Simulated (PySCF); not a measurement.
The calculation's input:

```
{"job": {"kind": "nmr", "xc": "PBE0", "basis": "pcSseg-1"}, "charge": 0, "multiplicity": 1}
Si    -3.165778     0.002345     0.651434
C     -1.802687    -0.785222    -0.403903
Si    -0.529128     0.422276    -1.186036
B      0.931060    -0.410963    -2.186044
Si     2.330004    -1.106705    -0.995132
C      2.508841     0.448733     0.130031
Si     0.816194     1.236126     0.561502
H     -2.563850     0.779009     1.738170
H     -4.027340    -1.040153     1.223026
H     -3.991507     0.880695    -0.180828
H     -1.253983    -1.505651     0.204653
H     -2.273111    -1.365001    -1.199424
H     -1.359118     1.457706    -1.851353
H      1.146338    -0.165152    -3.313304
H      1.992264    -2.241366    -0.109464
H      3.673391    -1.449201    -1.508154
H      3.081922     0.215243     1.026228
H      3.102368     1.187598    -0.412305
H      0.402017     0.757230     1.888267
H      0.976954     2.693130     0.690510
```

Run with:

```sh
OMP_NUM_THREADS=1 python probes_run.py task.json out
```

Geometry: GFN2-xTB.

These are results of PBE0/pcSseg-1, SCF density, gas phase, non-relativistic in PySCF, not measurements.

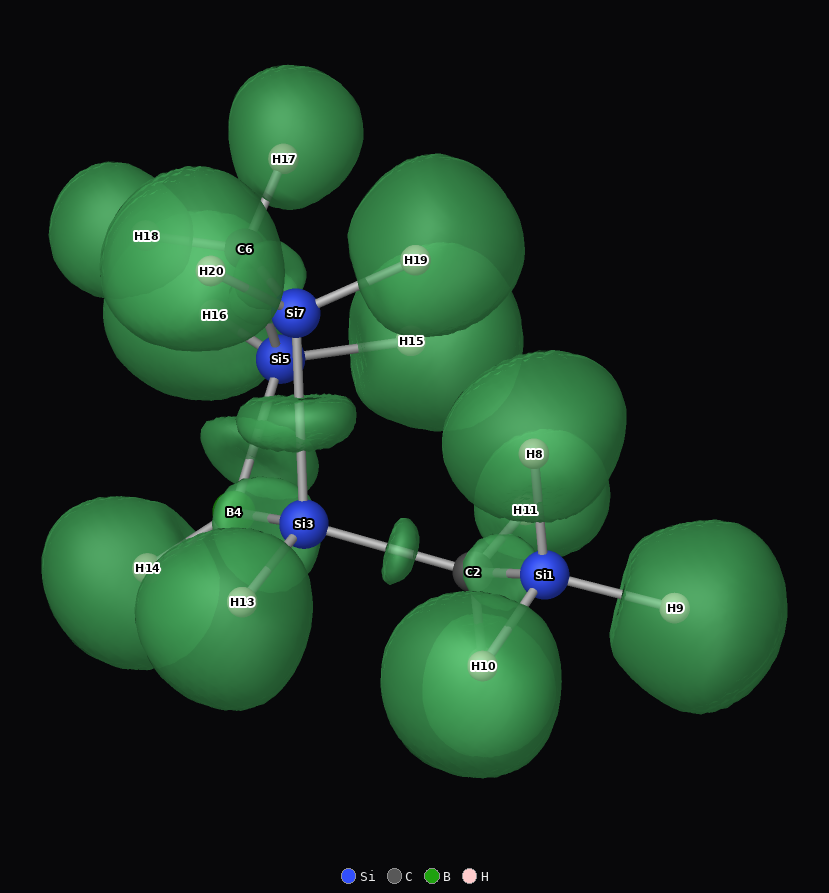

C₂H₁₃BSi₄. Isosurface of the electron localisation function at 0.9 (green), seen at an oblique angle. Only the valence region is drawn (cores and ρ < 0.01 e/Å³ removed).

Q: Describe the localisation domains.

A: At this value the surface marks out two regions between bonded B–Si atoms (shared pairs), four regions between bonded C–Si atoms (shared pairs), one region between bonded Si–Si atoms (shared pairs) and 13 regions around hydrogen nuclei. Along the contacts the grid gives the following. C–Si (1.90 Å): the ELF peaks at about 0.95 between the atoms; a shared electron pair. Si–B (1.96 Å): the ELF peaks at about 1 between the atoms: a shared electron pair.

Cost: the PBE0/pcSseg-1 NMR shielding run behind this (20 atoms in its input) took 2.8 min of wall time on one thread of Intel Xeon at 2.5 GHz, with a peak memory of 1 GiB. The host was shared with other jobs, which can slow a run.
